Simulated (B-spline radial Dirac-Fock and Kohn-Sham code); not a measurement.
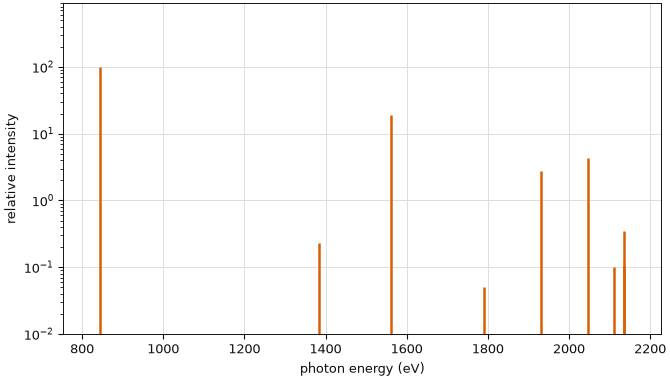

Figure. X-ray emission lines that fill an N2 (4p1/2) hole, as sticks, on a logarithmic intensity axis. Multiplet splitting by the open shell is left out. The figure is for the ion Db²⁺ in the configuration [Rn] 5f14 6d2 7s1. The calculation used independent-particle rates on relativistic LDA orbitals of the hole state (multipoles to L = 3), energies from Dirac–Fock ΔSCF (a radial B-spline solver). Widths ruled by Coster–Kronig decay come out up to twice the measured ones in this model.

The strongest line is N2-N4 at 844.5 eV with 78.6 % of the photons, then N2-O1 at 1.5611 keV (15 %), N2-P1 at 2.0472 keV (3.4 %), N2-O4 at 1.9299 keV (2.2 %), N2-Q1 at 2.1364 keV (0.28 %). The hole has a width of 13.7 eV and a fluorescence yield of 0.00177.
